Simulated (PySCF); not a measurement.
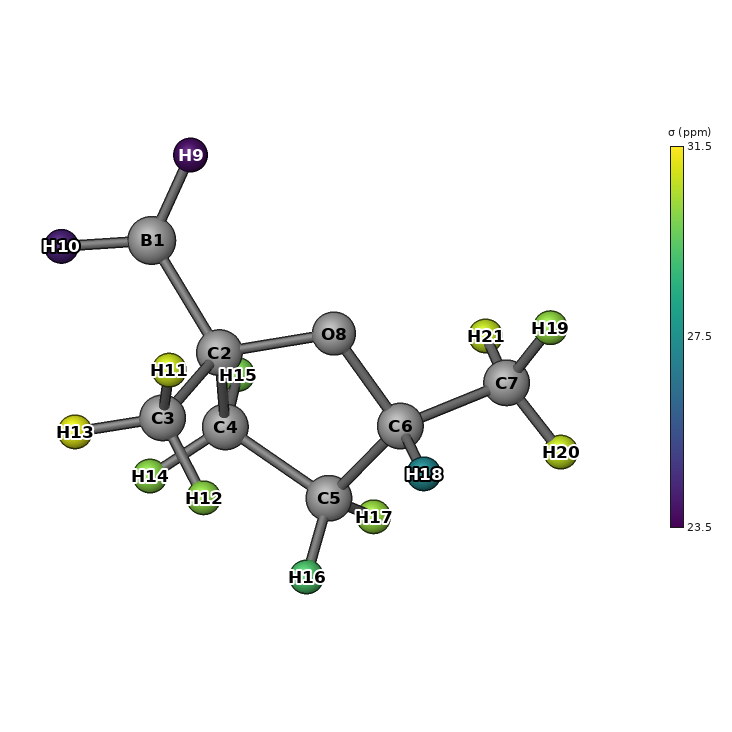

Atoms are coloured by their isotropic NMR shieldings (H only, the others grey). The geometry was computed by an optimisation with GFN2-xTB. No frequency run is at hand to confirm it as a minimum. Level of theory: GIAO PBE0/pcSseg-1 NMR shielding, non-relativistic, gas phase (PySCF 2.14.0).

> Which H atom is the most shielded (lowest chemical shift)?

H13 (31.08 ppm).

> Which H atom is the least shielded (highest chemical shift)?

H9 (23.84 ppm).

> How wide is the range of H shifts?

7.24 ppm.

Give the isotropic NMR shieldings of the H atoms atom by atom.

```csv
atom,σ (ppm)
H9,23.84
H10,24.22
H11,30.87
H12,30.11
H13,31.08
H14,30.09
H15,29.90
H16,29.25
H17,30.23
H18,27.20
H19,30.18
H20,30.78
H21,30.74
```

The geometry is semi-empirical. Around B such bond lengths and angles can be off by a tenth of an ångström or more and by several degrees, and values that hang on the shape move with them.

Timing: the PBE0/pcSseg-1 NMR shielding run behind this (21 atoms in its input) took 63 s of wall time on one thread of Arm Neoverse N1, with a peak memory of 0.9 GiB. The host was shared with other jobs, which can slow a run.
